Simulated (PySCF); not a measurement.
# CH8NPSi3: spin–spin coupling calculation

- system: CH8NPSi3, SMILES N#C[SiH2]P([SiH3])[SiH3]
- method: PBE0/IGLO-II indirect spin-spin coupling, non-relativistic, gas phase (PySCF 2.14.0)

The geometry comes from this level: GFN2-xTB. Figures and captions count atoms from 1; the log counts them from 0 in places.

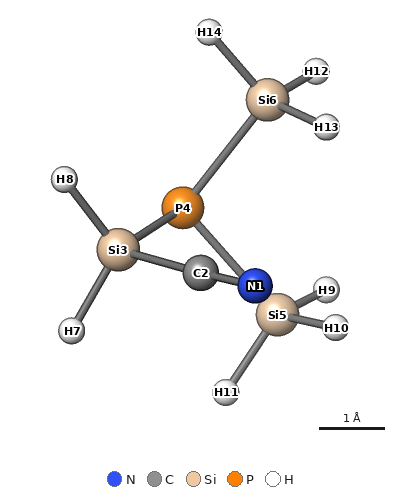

Figure 1. The structure (ball-and-stick view, seen at a tilt; atoms are numbered from 1 in the order of the input). Bond lengths as drawn: C–N 1.15 Å, C–Si 1.87 Å, H–Si 1.46 Å and P–Si 2.22 to 2.23 Å.

### Key numbers

```csv
quantity,value
outcome,converged
total energy,−1306.856483 hartree
HOMO,−7.51 eV
LUMO,−0.81 eV
dipole moment,2.65 D
hardware,"1 CPU thread, shared host"
wall time,78 s
peak memory,0.99 GiB
```

Settings chosen away from the usual ones: PBE0/IGLO-II.

### Input
```
{"job": {"kind": "j", "xc": "PBE0", "basis": "IGLO-II"}, "charge": 0, "multiplicity": 1}
N     -2.503932    -1.140486    -1.394539
C     -1.749865    -1.394964    -0.569725
Si    -0.459558    -1.692398     0.749690
P      0.971312     0.008238     0.830154
Si    -0.388881     1.763721     1.053891
Si     1.634652     0.173435    -1.294551
H     -1.181716    -1.790700     2.017517
H      0.247084    -2.914064     0.366774
H      0.474220     2.941695     1.044788
H     -1.377435     1.838986    -0.021616
H     -1.051872     1.597430     2.345681
H      2.532829     1.323905    -1.344317
H      0.510502     0.354803    -2.212730
H      2.341982    -1.070074    -1.593182
```

The first line tells a small driver script what to run in PySCF; the rest is the geometry in Å.

Command:
```bash
OMP_NUM_THREADS=1 python <driver script> task.json out
```

### Output
```
coarse grid: 13608 points
cycle   1  E = -1306.7728606409  dE =  1.821e-01  |g| = 4.379e-01  |ddm| = 3.013e+00
cycle   2  E = -1306.6716788147  dE =  1.012e-01  |g| = 7.782e-01  |ddm| = 7.468e-01
cycle   3  E = -1306.8045170303  dE = -1.328e-01  |g| = 1.721e-01  |ddm| = 5.246e-01
cycle   4  E = -1306.8102409607  dE = -5.724e-03  |g| = 3.309e-02  |ddm| = 1.039e-01
cycle   5  E = -1306.8104649273  dE = -2.240e-04  |g| = 7.029e-03  |ddm| = 3.076e-02
cycle   6  E = -1306.8104744093  dE = -9.482e-06  |g| = 2.593e-03  |ddm| = 1.053e-02
final grid: 112880 points
cycle   7  E = -1306.8564807177  dE = -5.281e-05  |g| = 3.054e-03  |ddm| = 1.485e-02
cycle   8  E = -1306.8564796059  dE =  1.112e-06  |g| = 3.329e-03  |ddm| = 5.669e-03
cycle   9  E = -1306.8564822329  dE = -2.627e-06  |g| = 1.481e-03  |ddm| = 3.639e-03
cycle  10  E = -1306.8564826597  dE = -4.268e-07  |g| = 4.523e-04  |ddm| = 8.895e-04
cycle  11  E = -1306.8564827070  dE = -4.732e-08  |g| = 6.324e-05  |ddm| = 3.654e-04
cycle  12  E = -1306.8564827079  dE = -8.567e-10  |g| = 1.143e-05  |ddm| = 6.877e-05
```

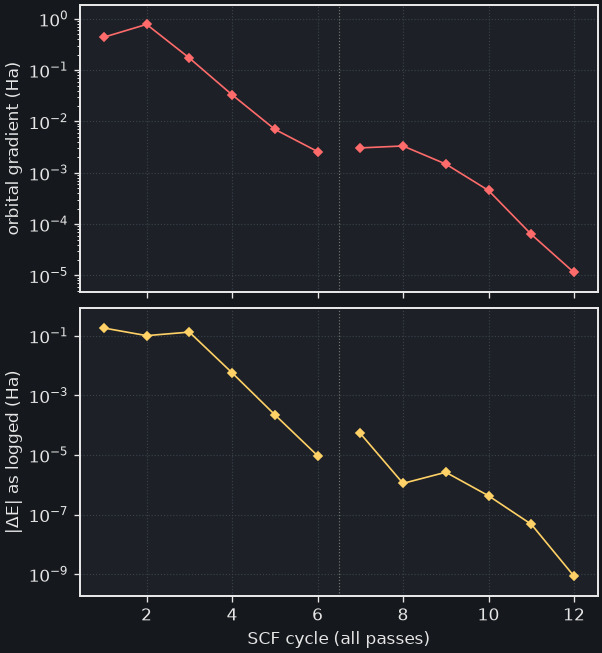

Figure 2. Convergence of the self-consistent field: orbital gradient and size of the energy change against the SCF cycle. The dotted line marks the change from a coarse to the final integration grid. The first 6 cycles use a coarse grid, the final grid takes over at cycle 7, and the field converges after 12 cycles in all.

```
converged SCF energy = -1306.8564827079

Indirect spin-spin couplings (Hz)
  i      j    bonds     total        FC       PSO       DSO        SD
  0 N    1 C    1    -11.388    -6.781     1.184     0.002    -5.793
  0 N    2 Si   2     -3.441    -3.956     0.231    -0.033     0.316
  0 N    3 P    3      0.810     0.234     0.416     0.028     0.132
  0 N    6 H    3     -0.953    -0.832    -0.264     0.136     0.008
  0 N    7 H    3     -0.956    -0.835    -0.265     0.136     0.008
  1 C    2 Si   1    -56.162   -56.895     1.614    -0.131    -0.750
  1 C    3 P    2     -0.746    -0.232    -0.219     0.037    -0.332
  1 C    4 Si   3     -1.958    -1.990     0.044    -0.028     0.016
  1 C    5 Si   3     -1.981    -2.014     0.044    -0.028     0.016
  1 C    6 H    2      6.887     6.895    -0.005    -0.003         -
  1 C    7 H    2      6.916     6.924    -0.005    -0.003         -
  1 C    8 H    4     -0.343    -0.284     0.135    -0.194         -
  1 C    9 H    4      0.267     0.229    -0.285     0.323         -
  1 C   11 H    4     -0.342    -0.283     0.135    -0.194         -
  1 C   12 H    4      0.264     0.227    -0.286     0.323         -
  2 Si   3 P    1     96.195    89.725    12.333    -0.116    -5.748
  2 Si   4 Si   2     -4.382    -4.304     0.000     0.003    -0.081
  2 Si   5 Si   2     -4.384    -4.306     0.000     0.003    -0.081
  2 Si   6 H    1   -221.782  -222.103     0.926    -0.296    -0.309
  2 Si   7 H    1   -221.740  -222.061     0.926    -0.296    -0.309
  2 Si   8 H    3    -11.291   -11.356    -0.176     0.247    -0.006
  2 Si   9 H    3     -3.296    -3.334     0.028    -0.029     0.039
  2 Si  10 H    3     -0.913    -1.001     0.079    -0.041     0.051
  2 Si  11 H    3    -11.290   -11.355    -0.176     0.247    -0.006
  2 Si  12 H    3     -3.299    -3.336     0.028    -0.029     0.039
  2 Si  13 H    3     -0.906    -0.994     0.079    -0.041     0.051
  3 P    4 Si   1     62.102    60.996     8.151    -0.101    -6.944
  3 P    5 Si   1     62.096    60.989     8.151    -0.101    -6.943
  3 P    6 H    2     31.292    31.649    -0.135    -0.159    -0.065
  3 P    7 H    2     31.478    31.836    -0.136    -0.158    -0.064
  3 P    8 H    2     34.719    34.794    -0.029    -0.109     0.063
  3 P    9 H    2     -1.040    -0.851     0.127    -0.212    -0.104
  3 P   10 H    2     25.288    25.424    -0.052    -0.107     0.023
  3 P   11 H    2     34.711    34.787    -0.030    -0.109     0.063
  3 P   12 H    2     -1.024    -0.835     0.127    -0.211    -0.104
  3 P   13 H    2     25.306    25.442    -0.052    -0.107     0.023
  4 Si   5 Si   2     -3.276    -3.165    -0.037     0.000    -0.075
  4 Si   6 H    3     -0.540    -0.593     0.028    -0.019     0.044
  4 Si   7 H    3     -7.456    -7.527    -0.183     0.258    -0.004
  4 Si   8 H    1   -194.023  -194.295     0.754    -0.226    -0.256
  4 Si   9 H    1   -196.413  -196.700     0.832    -0.252    -0.294
  4 Si  10 H    1   -191.163  -191.421     0.742    -0.232    -0.251
  4 Si  11 H    3     -0.120    -0.180     0.020    -0.002     0.042
  4 Si  12 H    3     -3.308    -3.343     0.044    -0.052     0.043
  4 Si  13 H    3     -8.870    -8.944    -0.175     0.252    -0.002
  5 Si   6 H    3     -7.433    -7.505    -0.183     0.258    -0.004
  5 Si   7 H    3     -0.514    -0.567     0.027    -0.018     0.044
  5 Si   8 H    3     -0.118    -0.178     0.020    -0.002     0.042
  5 Si   9 H    3     -3.308    -3.343     0.044    -0.052     0.043
  5 Si  10 H    3     -8.857    -8.932    -0.175     0.252    -0.002
  5 Si  11 H    1   -194.071  -194.344     0.754    -0.226    -0.256
  5 Si  12 H    1   -196.503  -196.790     0.833    -0.252    -0.294
  5 Si  13 H    1   -191.175  -191.433     0.742    -0.232    -0.252
  6 H    7 H    2      3.414     3.975     1.655    -2.215         -
  6 H    8 H    4     -0.644    -0.360     0.783    -1.067         -
  6 H    9 H    4     -0.225    -0.150     0.157    -0.231         -
  6 H   10 H    4      0.223    -0.032    -0.788     1.043         -
  6 H   11 H    4      4.026     4.353     0.953    -1.281         -
  6 H   12 H    4     -0.697    -0.421     0.794    -1.071         -
  6 H   13 H    4     -0.590    -0.298     0.831    -1.123         -
  7 H    8 H    4      4.030     4.357     0.953    -1.281         -
  7 H    9 H    4     -0.699    -0.422     0.796    -1.073         -
  7 H   10 H    4     -0.588    -0.296     0.829    -1.122         -
  7 H   11 H    4     -0.647    -0.362     0.783    -1.067         -
  7 H   12 H    4     -0.226    -0.150     0.161    -0.237         -
  7 H   13 H    4      0.224    -0.030    -0.785     1.039         -
  8 H    9 H    2      4.762     5.278     1.467    -1.983         -
  8 H   10 H    2     -0.109     0.437     1.573    -2.119         -
  8 H   12 H    4     -0.202    -0.129     0.152    -0.225         -
  8 H   13 H    4     -0.700    -0.403     0.812    -1.109         -
  9 H   10 H    2      3.987     4.493     1.424    -1.930         -
  9 H   11 H    4     -0.202    -0.129     0.152    -0.225         -
  9 H   12 H    4      0.428     0.110    -1.008     1.326         -
  9 H   13 H    4     -0.524    -0.254     0.734    -1.004         -
 10 H   11 H    4     -0.700    -0.403     0.812    -1.109         -
 10 H   12 H    4     -0.524    -0.254     0.734    -1.004         -
 10 H   13 H    4      4.422     4.746     0.937    -1.261         -
 11 H   12 H    2      4.781     5.297     1.468    -1.984         -
 11 H   13 H    2     -0.096     0.450     1.574    -2.120         -
 12 H   13 H    2      3.993     4.499     1.424    -1.930         -
```

Hardware used: one thread of Arm Neoverse V2. The machine was shared with other jobs.
